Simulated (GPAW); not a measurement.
## Run report: GeH3F, property calculation

GeH3F, SMILES [F][GeH3], computed with LDA (PW92)/real-space grid, scalar-relativistic datasets (GPAW 26.7.0).

The atoms were displaced at random from an optimised geometry.

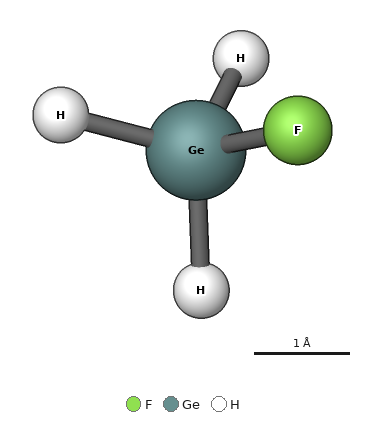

Fig. 1: The structure (ball-and-stick view, seen at a tilt). Sticks mark near contacts.

Input (FGeH3_sp.py):
```python
import numpy as np
from ase import Atoms
from ase.units import Bohr, Debye
from gpaw import GPAW

positions_bohr = np.array(
              [[ -2.018131,   0.832080,   2.113241],
               [  0.088260,  -0.053734,  -0.095686],
               [  2.521244,  -0.972797,   1.224851],
               [ -1.169816,  -2.246098,  -1.573394],
               [  0.652968,   2.249581,  -1.776208]])
atoms = Atoms(["F", "Ge", "H", "H", "H"], positions=positions_bohr * Bohr)
atoms.set_cell([12.0, 12.0, 12.0])
atoms.center()

calculator = GPAW(mode="fd",
                  h=0.16,
                  xc="LDA",
                  occupations={"name": "fermi-dirac", "width": 0.01},
                  maxiter=150,
                  txt="-")
atoms.calc = calculator

energy = atoms.get_potential_energy()
print(f"Energy                  {energy:.5f} eV")
forces = atoms.get_forces()
print("Forces (eV/Ang)")
for symbol, f in zip(atoms.symbols, forces):
    print(f'{symbol:2} {f[0]:9.4f} {f[1]:9.4f} {f[2]:9.4f}')
dipole = atoms.get_dipole_moment() / Debye
print(f"Dipole: {np.linalg.norm(dipole):.3f} D")
homo, lumo = calculator.get_homo_lumo()
print(f"HOMO: {homo:.3f} eV")
print(f"LUMO                    {lumo:.3f} eV")
print(f"Gap: {lumo - homo:.3f} eV")

nsc = {}
for xc in ["TPSS", "GGA_X_OPTX+GGA_C_LYP", "GGA_X_B88+GGA_C_P86", "revTPSS", "PBE"]:
    nsc[xc] = energy + calculator.get_xc_difference(xc)
    print(f'{xc:32} {nsc[xc]:12.4f} eV')
```

Run on 1 thread of Arm Neoverse V1, 24 GiB of memory available, shared host.

Run as:
```bash
python FGeH3_sp.py
```

Output:
```
__  _  _
 | _ |_)|_||  |
 |__||  | ||/\| - 26.7.0

units:  Angstrom and eV
cores:  1
OpenMP: False

Versions:
  Python: 3.12.14
  ASE:    3.29.0
  Numpy:  2.5.5
  Scipy:  1.18.1
  Libxc:  7.0.0

        _gpaw.cpython-312-aarch64-linux-gnu.so

Input parameters:
  mode=FD(),
  h=0.16,
  maxiter=150,
  occupations=Occupations(name='fermi-dirac', width=0.01),
  xc=XC(name='LDA')

Diagonalizing LCAO Hamiltonian
Converting LCAO to fd mode
        .----------------------------.
       /|                            |
      / |                            |
     /  |                            |
    /   |                            |
   /    |                            |
  /     |                            |
 *      |                            |
 |      |                            |
 |      |       F                    |
 |      |                            |
 |      |          Ge H              |
 |      |           H                |
 |      |       H                    |
 |      |                            |
 |      .----------------------------.
 |     /                            /
 |    /                            /
 |   /                            /
 |  /                            /
 | /                            /
 |/                            /
 *----------------------------*

Atoms  # Å, Bohr magnetons
|   | symbol |        x |        y |        z |    initial magnetic moments |
|---|--------|----------|----------|----------|-----------------------------|
| 0 |      F | 4.798933 | 6.439396 | 7.029104 | ( 0.0000,  0.0000,  0.0000) |
| 1 |     Ge | 5.913587 | 5.970644 | 5.860190 | ( 0.0000,  0.0000,  0.0000) |
| 2 |      H | 7.201067 | 5.484296 | 6.558988 | ( 0.0000,  0.0000,  0.0000) |
| 3 |      H | 5.247842 | 4.810495 | 5.078221 | ( 0.0000,  0.0000,  0.0000) |
| 4 |      H | 6.212418 | 7.189505 | 4.970896 | ( 0.0000,  0.0000,  0.0000) |

Unit cell  # Å
| periodic |         x |         y |         z |   lengths |    angles |
|----------|-----------|-----------|-----------|-----------|-----------|
|       no | 12.000000 |  0.000000 |  0.000000 | 12.000000 | 90.000000 |
|       no |  0.000000 | 12.000000 |  0.000000 | 12.000000 | 90.000000 |
|       no |  0.000000 |  0.000000 | 12.000000 | 12.000000 | 90.000000 |

Number of symmetries: 1
Symmetry operations  # r_c * U_cc + t_c -> r_c
|   | kind |            matrix            |
|---|------|------------------------------|
| 0 |  E   |  1, 0, 0,  0, 1, 0,  0, 0, 1 |

BZ-sampling:
  Number of BZ points: 1
  Number of IBZ points: 1

  Monkhorst-Pack size: [1, 1, 1]
  Monkhorst-Pack shift: [0, 0, 0]

K-points  # in reciprocal-cell coordinates
|   |                                coordinates |     weight |
|---|--------------------------------------------|------------|
| 0 | (  0.00000000,   0.00000000,   0.00000000) | 1.00000000 |

Uniform wave function grid shape: (np.int64(75), np.int64(75), np.int64(75))
Spin-components: 1 (collinear spins)
Bands:           11
Projectors:      19
Spin-degeneracy: 2
Datatype:        float64

  Storage: CPU
  Wave functions: 37_125_000 bytes (37_125_000 per core)

Parallelization:
  kpt:    1
  domain: 1
  band:   1

Density:
  Valence electrons: 14.0
  Components: 1
  Grid points: [76 76 76]
  Charge: 0.0  # |e|

Potential:
  Grid points: [76 76 76]

species:
  F:
    name:    Fluorine
    Z:       9.0
    valence: 7
    core:    2
    charge:  0.0  # [|e|]
    file:    F.LDA.gz
    compensation charges:
      type: gauss
      rc: 0.20  # [Å]
      lmax: 2
    cutoffs:
      filter: 1.14  # [Å]
      core: 0.74  # [Å]
    projectors
    | kind |    occ | energy [eV] | rcut [Å] |
    |------|--------|-------------|----------|
    |   2s |  2.000 |     -29.647 |    0.635 |
    |   2p |  5.000 |     -11.293 |    0.635 |
    |    s |        |      -2.435 |    0.635 |
    |    p |        |      15.918 |    0.635 |
    |    d |        |       0.000 |    0.635 |

    Using partial waves for F as LCAO basis

  Ge:
    name:    Germanium
    Z:       32.0
    valence: 4
    core:    28
    charge:  0.0  # [|e|]
    file:    Ge.LDA.gz
    compensation charges:
      type: gauss
      rc: 0.32  # [Å]
      lmax: 2
    cutoffs:
      filter: 1.77  # [Å]
      core: 3.42  # [Å]
    projectors
    | kind |    occ | energy [eV] | rcut [Å] |
    |------|--------|-------------|----------|
    |   4s |  2.000 |     -11.940 |    1.005 |
    |   4p |  2.000 |      -4.047 |    1.005 |
    |    s |        |      15.272 |    1.005 |
    |    p |        |      23.164 |    1.005 |
    |    d |        |       0.000 |    1.005 |

    Using partial waves for Ge as LCAO basis

  H:
    name:    Hydrogen
    Z:       1.0
    valence: 1
    core:    0
    charge:  0.0  # [|e|]
    file:    H.LDA.gz
    compensation charges:
      type: gauss
      rc: 0.15  # [Å]
      lmax: 2
    cutoffs:
      filter: 0.85  # [Å]
      core: 0.53  # [Å]
    projectors
    | kind |    occ | energy [eV] | rcut [Å] |
    |------|--------|-------------|----------|
    |   1s |  1.000 |      -6.353 |    0.476 |
    |    s |        |      20.858 |    0.476 |
    |    p |        |       0.000 |    0.476 |

    Using partial waves for H as LCAO basis

Reference energy: -59753.163381  # eV

eigensolver:
  PPCG
  Converge bands: occupied
  niter=2

density mixing:
  MSR1-Mixer
  Pratt-step length: 0.05
  Maximum mixing coefficient: 0.75
  Old densities: 10
  SVD Regularization: 0.005
  Good broyden scale: 1.0
  Trust region scale: 1.0
  Backstep threshold: 4.0
  History deletion threshold: 6.0
  Fourier metric: weight=20.0, sigma=0.015

occupation numbers:
  Fermi-Dirac:
    width: 0.0100  # eV

FastPoissonSolver using
    Stencil: 6*3+1=19 point O(h^6) finite-difference Laplacian
    FFT axes: []
    FST axes: [np.int64(0), np.int64(1), np.int64(2)]

xc functional:
  name: None
interpolation: tri-quintic # 5. degree polynomial

Initialization done in: 2.638 s

convergence criteria:
- Maximum [total energy] change in last 3 cyles: 0.0005 eV / valence electron
- Maximum integral of absolute [dens]ity change: 0.0001 electrons / valence electron
- Maximum integral of absolute [eigenst]ate change: 4e-08 eV^2 / valence electron
maximum number of iterations: 150

SCF iterations
|iter     |     time |      energy | eigst |  dens |
|---------|----------|-------------|-------|-------|
|iter:   1| 00:00:03 |  -21.188216 | +1.11 |       |
|iter:   2| 00:00:04 |  -20.988176 | -0.12 | -0.72 |
|iter:   3| 00:00:06 |  -19.887691 | +0.32 | -0.76 |
|iter:   4| 00:00:07 |  -19.843845 | -0.26 | -1.28 |
|iter:   5| 00:00:09 |  -19.837006 | -1.39 | -1.81 |
|iter:   6| 00:00:10 |  -19.837876c| -2.22 | -2.21 |
|iter:   7| 00:00:11 |  -19.837923c| -3.28 | -3.00 |
|iter:   8| 00:00:13 |  -19.837928c| -4.03 | -3.45 |
|iter:   9| 00:00:14 |  -19.837928c| -4.94 | -4.00c|
|iter:  10| 00:00:16 |  -19.837928c| -5.66 | -4.55c|
|iter:  11| 00:00:17 |  -19.837928c| -6.40 | -4.82c|
|iter:  12| 00:00:19 |  -19.837928c| -7.02 | -5.06c|
|iter:  13| 00:00:20 |  -19.837928c| -7.50c| -5.65c|

Converged in 13 steps
SCF loop duration: 17.575 s (1.352 s/step)
Energy contributions relative to reference atoms: (reference = -59753.163381)

Energy contributions:
  Kinetic:          37.677803
  Coulomb:         -37.920173
  Zero:              0.112489
  External:          0.000000
  Xc:              -19.708047
  Entropy:          -0.000000
  Spinorbit:         0.000000
  ----------------------------
  Free energy:     -19.837928
  Extrapolated:    -19.837928

dipole moment: (0.256312, -0.097721, -0.264601)  # |e|*Ang

Fermi level: -5.408
Eigenvalues  # (at kpt = [0.000, 0.000, 0.000])
| band index |      eig [eV] | occ [0-2] |
|------------|---------------|-----------|
|          0 |       -28.774 |     2.000 |
|          1 |       -14.649 |     2.000 |
|          2 |       -10.739 |     2.000 |
|          3 |       -10.343 |     2.000 |
|          4 |       -10.320 |     2.000 |
|          5 |        -8.236 |     2.000 |
|          6 |        -8.185 |     2.000 |
|          7 |        -1.346 |     0.000 |
|          8 |        -0.823 |     0.000 |
|          9 |         0.221 |     0.000 |
|         10 |         0.280 |     0.000 |

Gap: 6.839 eV
Transition (v -> c):
  (s=0, k=0, n=6, [0.00, 0.00, 0.00]) -> (s=0, k=0, n=7, [0.00, 0.00, 0.00])
No difference between direct/indirect transitions
vacuum-level: 0.000  # V
Energy                  -19.83793 eV

Forces  # eV/Ang
|        x |        y |        z |
|----------|----------|----------|
| -1.45161 |  0.65258 |  1.59948 |  # F    0
|  1.55114 | -0.91219 | -1.75619 |  # Ge   1
| -0.07592 |  0.03645 |  0.11192 |  # H    2
|  0.02438 |  0.12543 |  0.03542 |  # H    3
| -0.07732 |  0.08209 | -0.00550 |  # H    4

Force computation time: 0.076  # s
Forces (eV/Ang)
F    -1.4516    0.6526    1.5995
Ge    1.5511   -0.9122   -1.7562
H    -0.0759    0.0364    0.1119
H     0.0244    0.1254    0.0354
H    -0.0773    0.0821   -0.0055
Dipole: 1.831 D
HOMO: -8.185 eV
LUMO                    -1.346 eV
Gap: 6.839 eV
TPSS                                -124.9842 eV
GGA_X_OPTX+GGA_C_LYP                -140.5243 eV
GGA_X_B88+GGA_C_P86                 -133.5568 eV
revTPSS                             -109.1813 eV
PBE                                 -114.5212 eV
```

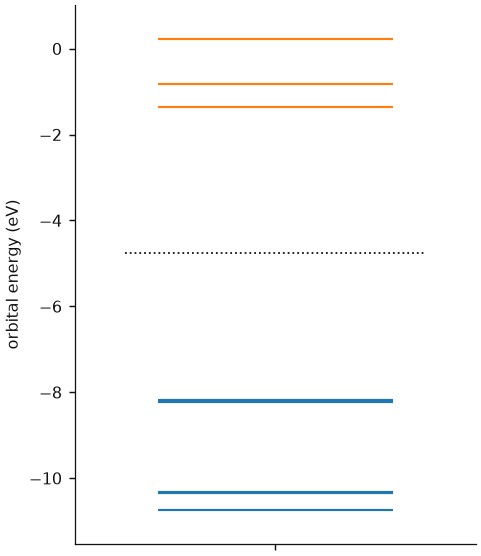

Fig. 2: Orbital energies near the frontier; the dotted line parts filled from empty levels, and levels within 0.02 eV of each other stand side by side. Highest filled −8.18 eV, lowest empty −1.35 eV, 6.83 eV apart.

Key numbers:

| quantity | value |
| --- | --- |
| outcome | converged |
| energy relative to the program's reference atoms | −19.8379 eV |
| largest force | 2.514 eV/Å |
| HOMO | −8.18 eV |
| LUMO | −1.35 eV |
| dipole moment | 1.83 D |
| wall time | 33 s |
| peak memory | 1 GiB |
